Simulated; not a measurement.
# Scatterers in a linear Hg chain, part 3 of 6

Wanted: T(E), conductance and thermopower of the chain with each of a few defects.

DFT PBE, plane waves, PAW; relaxation of a chain's period (the session's first sound run).

So far. Step 3 (Bands of the perfect wire): At the computed energy nearest the Fermi level there are 0 channels a spin, and the thermal average gives 5.3e-27 G₀; the gap is 3.23 eV. Step 4 (Relaxation of the scattering region, 13 atoms, spin …): The largest force component on a free atom ends at 0.006 eV/Å, under the limit of 0.03. Mn ends nearest to Hg at 3.01 Å and Hg at 3.02 Å; its sphere holds +4.66 μB. 5 atoms of the wire itself, hydrogen apart, moved by over 0.45 Å, up to 0.78 Å.

## (5) Transmission between the leads, 13 atoms, spin collinear, defect one Hg replaced by Mn

This step: DFT PBE, plane waves, PAW; transmission of a junction in a chain.

The cell is now read as a scatterer between two semi-infinite leads, named by two sites one period apart. The scattering states in its self-consistent potential are matched to the leads' states at each energy. One point across is taken, as for a wire in vacuum.

The input, input.yaml:

```yaml
crystal:
  lattice:
    - [7.5, 0.0, 0.0]
    - [0.0, 7.5, 0.0]
    - [0.0, 0.0, 46.0995085135]
  atoms:
    - { symbol: Hg, position: [0.5, 0.5, -2.0e-10] }
    - { symbol: Hg, position: [0.5, 0.5, 0.0767128293] }
    - { symbol: Hg, position: [0.5, 0.5, 0.1534256588] }
    - { symbol: Hg, position: [0.5, 0.5, 0.2301384883] }
    - { symbol: Hg, position: [0.5, 0.5, 0.3208360692] }
    - { symbol: Hg, position: [0.5, 0.5, 0.3948844777] }
    - { symbol: Mn, position: [0.5, 0.5, 0.4602684677], spin: 4.66 }
    - { symbol: Hg, position: [0.5, 0.5, 0.525721881] }
    - { symbol: Hg, position: [0.5, 0.5, 0.5994917901] }
    - { symbol: Hg, position: [0.5, 0.5, 0.6833354675] }
    - { symbol: Hg, position: [0.5, 0.5, 0.7698615118] }
    - { symbol: Hg, position: [0.5, 0.5, 0.8465743413] }
    - { symbol: Hg, position: [0.5, 0.5, 0.9232871708] }
magnetization:
  spin_polarized: true
kpoints:
  mp_grid: { grid: [1, 1, 3] }
scf:
  occupations: { method: fermi_dirac, width: 0.05 }
hamiltonian:
  xc: pbe
output:
  transmission:
    e_range: [-2, 2]
    de: 0.035
    kmesh: [1, 1]
    reduced_basis: true
    leads: [[12, 0]]
  dos: { projected: true, e_range: [-4, 3] }
  write_potential: true
  write_density: true
  volumetric_format: npy
  elf: true
```

Command:

```console
> dft run input.yaml --threads 4 --pin off --max-ram 8192MiB --backend cpu --events-out ev --progress --plain --runs-dir out
```

Numbers of over 12 decimals in the logs are rounded to 6 here.

The program printed:

```text
[...]
Crystal: 13 atoms, lattice volume = 2593.097 Å³
Basis set: ecut = 420 eV, 50723 PW (Γ)
Bands: 156, of which v1, the nominal top of the filled ones, is band 128 counted from 1 (127 counted from 0)
Symmetry: 8 space group operations
[...]
k-points: 2 of 3 (time reversal used)
[...]
Starting moments: Σ|m| = 4.66 μB on 1 of 13 sites
[...]
SCF iter  13: F=-169655.316901 eV  HF=-169655.316901 eV  |F-HF|=2.68e-9  |Δ(HF+E_count)|=  6.98e-10  Δρ=2.71e-7 (↑6.07e-8 ↓2.71e-7)  dr2=3.63e-9  dr2_m=5.02e-10  M=5.000 μB ∫|m|=5.147 μB  ethr=6.29e-12  ⟨swp⟩=19.2  Hψ=3654  notcnv=0
SCF 1 converged in 13 iterations: F = -169655.316901 eV  dr2 = 3.63e-9
[...]
transmission: 116 of 696 steps passed
transmission: 174 of 696 steps passed
[...]
transmission: 696 of 696 steps passed
WARN: The input density's exchange-correlation potential varies sharply where the density is thin. Do not read a vacuum level from v_tot or v_xc, or from such a field of the output density. On a cell that repeats whose density bears no net charge and no dipole along the vacuum's axis use v_es (v_loc + v_h of the components); under efield.dipole_correction with no amplitude use v_es + v_field, which holds any external [...]
Second SCF, for the conductance: iteration 1, dr2 1.036e-4 eV
Second SCF, for the conductance: iteration 2, dr2 5.902e-5 eV
Second SCF, for the conductance: iteration 3, dr2 8.365e-6 eV
Second SCF, for the conductance: iteration 4, dr2 1.238e-6 eV
Second SCF, for the conductance: iteration 5, dr2 2.634e-7 eV
Second SCF, for the conductance: iteration 6, dr2 1.269e-7 eV
Second SCF, for the conductance: iteration 7, dr2 7.431e-8 eV
transmission: 116 of 696 steps passed
transmission: 174 of 696 steps passed
[...]
transmission: 696 of 696 steps passed
SCF converged after 13 iterations
the last check of whether an eigenvalue changes by more than its tolerance under the output density was not made (no_room)
Magnetization: 5.0000 μB (130.0000 up, 125.0000 down)
Absolute magnetization: 5.1490 μB (∫|ρ↑−ρ↓|, with the PAW one-centre terms)
[...]
Per-site moments (μB) at R_I (Å): [(8.157756723586108e-6, 1.458775), (3.224317526688488e-5, 1.458775), (0.000144097, 1.458775), (0.000661134, 1.458775), (0.00966261, 1.408108), (0.027580, 1.243345), (4.661327, 1.243345), (0.027311, 1.244665), (0.00962985, 1.402812), (0.00145694, 1.594375), (0.000113413, 1.458775), (2.487929681426096e-5, 1.458775), (6.847869842456045e-6, 1.458775)]
Free energy (F): -169655.316901 eV
[...]
Internal energy: -169655.312277 eV  (E = F + TS)
E sigma→0 (E₀):  -169655.314589 eV
Entropy (-TS):   -0.004624 eV (-0.356 meV/atom)
Fermi energy:    -1.547407 eV
[...]
--- Band table (eV) ---
  k-point 0 ↑: bands = [... 124 lower, -4.5276, -4.4109, -4.1646, -3.9008, -3.5475, -2.3942, -0.2784, -0.0626, ... 24 higher]
  k-point 1 ↑: bands = [... 124 lower, -4.5420, -4.3649, -4.2023, -3.8850, -3.5515, -2.3937, -0.3116, 0.0275, ... 24 higher]
  k-point 0 ↓: bands = [... 124 lower, -1.7952, -1.2597, -1.2355, -1.2214, -1.1283, -1.1283, -0.0919, -0.0464, ... 24 higher]
  k-point 1 ↓: bands = [... 124 lower, -1.7950, -1.2592, -1.2355, -1.2214, -1.1283, -1.1283, -0.1815, 0.1134, ... 24 higher]
--- Transmission ---
  basis      : 497 plane waves across, 58 finite elements along
  points     : 1, standing for a mesh of 1 x 1
  filling    : by the input's occupations and mesh, since a second SCF (7 iterations) under fermi_dirac of width 0.025852 eV on a mesh of 1 x 1 x 3 was given up (it leaves the leads farther from neutral, as where the junction pins its level). The conductance of leads with a gap can be off by orders of magnitude
[...]
crystal 0  : Hg1, at the sites [12, 0], period 3.5364 Å, over 24.75 Å; its Hamiltonian steps by up to 2.2 meV
[...]
filled         : 270.0 meV over the level at which it is neutral
    channels       : 0.000000e0 up, 0.000000e0 down
[...]
slowest decay  : 0.1789 /Å at (0.0000, 0.0000)
  junction   : crystal 0 to crystal 0, 1.77 to 44.33 Å
    transmission   : 0.000000e0 up, 0.000000e0 down
    error estimate : 0.000000e0 up, 0.000000e0 down from the reduction of the transverse basis, at the most 3.453579e-4 at 1.360000 eV
    conductance    : 2.7301e-9 S/m² at 300 K (2.7472e-9 on every other energy)
    error estimate : 0.6 % from the energy spacing and 0.0 % from band edges of the leads and from resonances (wavevectors taken as independent; lower de), 0.1 % from the reduction of the transverse basis, 19.7 % from the steps of its leads' Hamiltonians or their offsets (lay more layers), 100.0 % from the distance to neutral
    resistance     : 2.6359e20 Ω µm² beyond half of each lead's own
```

Elapsed: 4 min, on 4 threads of Intel Xeon Platinum 8259CL at 2.50GHz (Skylake/Cascade Lake), shared host; peak memory 5.8 GiB.

Numbers from this step:

```yaml
energy_at_zero_smearing: -169655.3146 eV
transmission_at_the_energy_nearest_the_fermi_level_spin_up: 0
transmission_at_the_energy_nearest_the_fermi_level_spin_down: 0
channels_at_the_energy_nearest_the_fermi_level_spin_up: 0
channels_at_the_energy_nearest_the_fermi_level_spin_down: 0
step_of_the_lead_s_hamiltonian: 2.2 meV
slowest_decay_in_the_lead_at_the_energy_nearest_the_fermi_level: 0.1789 Å⁻¹
conductance_of_the_junction: 1.98e-23 G₀
```

The transmission by energy, zero at the Fermi level:

| energy (eV) | spin up | spin down |
| --- | --- | --- |
| -2.0000 | 9.3e-4 | 4.0e-4 |
| -1.7550 | 0 | 0 |
| -1.5100 | 0 | 0 |
| -1.2650 | 0 | 0 |
| -0.9850 | 0 | 0 |
| -0.7400 | 0 | 0 |
| -0.4950 | 0 | 0 |
| -0.2500 | 0 | 0 |
| -0.0050 | 0 | 0 |
| 0.2400 | 0 | 0 |
| 0.4850 | 0 | 0 |
| 0.7650 | 0 | 0 |
| 1.0100 | 0 | 0 |
| 1.2550 | 0 | 0 |
| 1.5000 | 0.238 | 0.855 |
| 1.7450 | 0.278 | 0.492 |

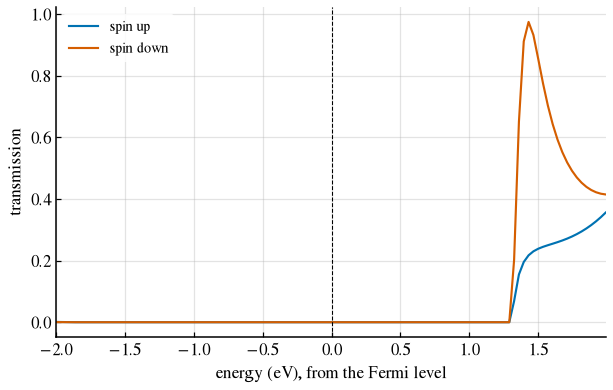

Transmission against energy.

Table of open channels of the lead by energy, zero at the Fermi level:

| energy (eV) | spin up | spin down |
| --- | --- | --- |
| -2.000 | 1 | 1 |
| -1.790 | 0 | 0 |
| -1.615 | 0 | 0 |
| -1.405 | 0 | 0 |
| -1.195 | 0 | 0 |
| -0.985 | 0 | 0 |
| -0.810 | 0 | 0 |
| -0.600 | 0 | 0 |
| -0.390 | 0 | 0 |
| -0.215 | 0 | 0 |
| -0.005 | 0 | 0 |
| 0.205 | 0 | 0 |
| 0.415 | 0 | 0 |
| 0.590 | 0 | 0 |
| 0.800 | 0 | 0 |
| 1.010 | 0 | 0 |
| 1.185 | 0 | 0 |
| 1.395 | 1 | 1 |
| 1.605 | 1 | 1 |
| 1.815 | 1 | 1 |

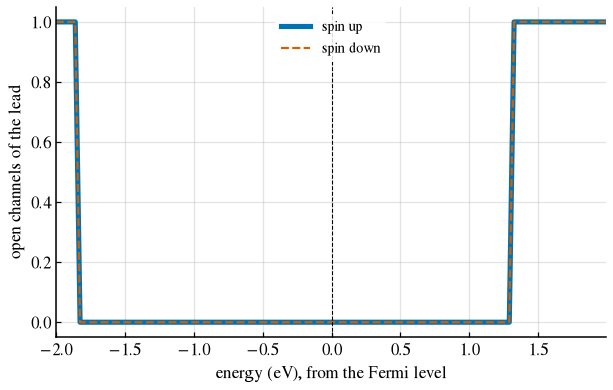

Open channels of the lead, plotted against energy.

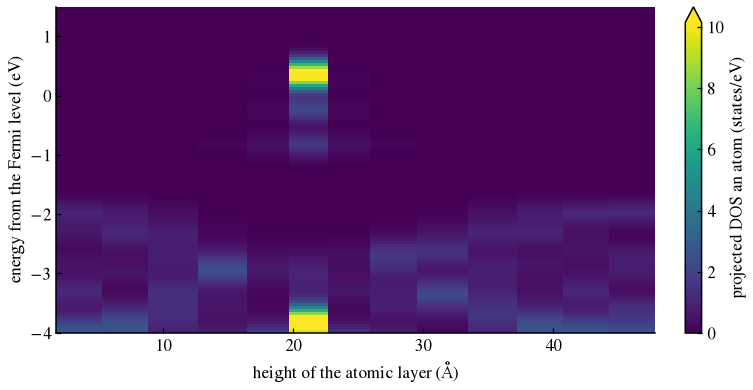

Projected DOS an atom over height of the atomic layer and energy from the Fermi level. Layers: Hg Hg Hg Hg Hg Mn Hg Hg Hg Hg Hg Hg Hg (hydrogen named only where alone); broadened by a Gaussian of 0.15 eV, since few k-points sample the long cell.

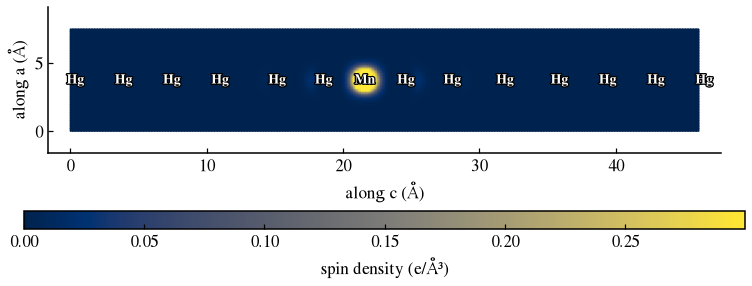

Spin density in the ca plane at fractional y = 0.500, with atoms of Hg and Mn within 0.2 Å of it.

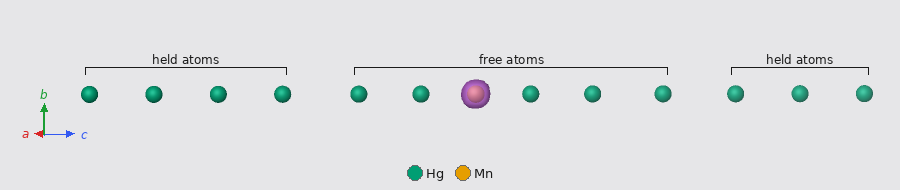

Surface of spin density = 0.45 e/Å³, which holds about 70 % of the integral of its size.

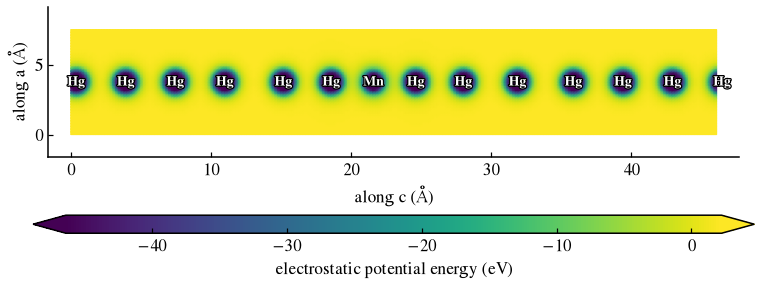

Electrostatic potential energy in the ca plane at fractional y = 0.500, with atoms of Hg and Mn within 0.2 Å of it. With pseudopotentials it is smooth inside the atoms' cores, unlike the true potential.

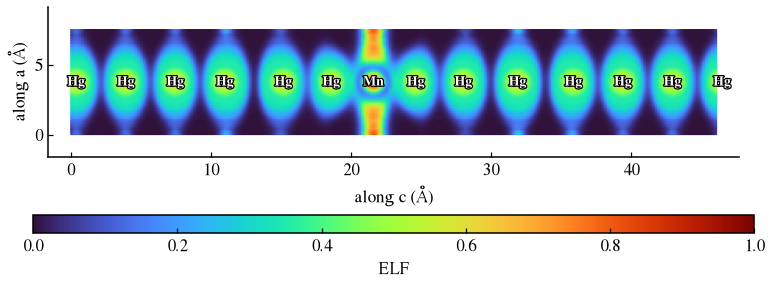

ELF in the ca plane at fractional y = 0.500, with atoms of Hg and Mn within 0.2 Å of it. It is the smooth field of the valence electrons, not physical close to the nuclei.

The conductance is 2.0e-23 G₀, with 0 spin-up and 0 spin-down channels open in the lead. The lead's Hamiltonian steps by 2.2 meV, which the program lets pass, though it counts in the error estimate. The largest term of the program's error estimate is 100 %.

(Part 3 of 6 ends here.)

[Logs are printed without paths, hosts, clocks, repeated set-up lines and the standing remarks that a program may print on its own settings, such as how far it seeks lower states.]

[Hosts, paths, dates, database ids (printed as entryN), source tags and the programs' standing remarks are cut or masked in the printed files.]
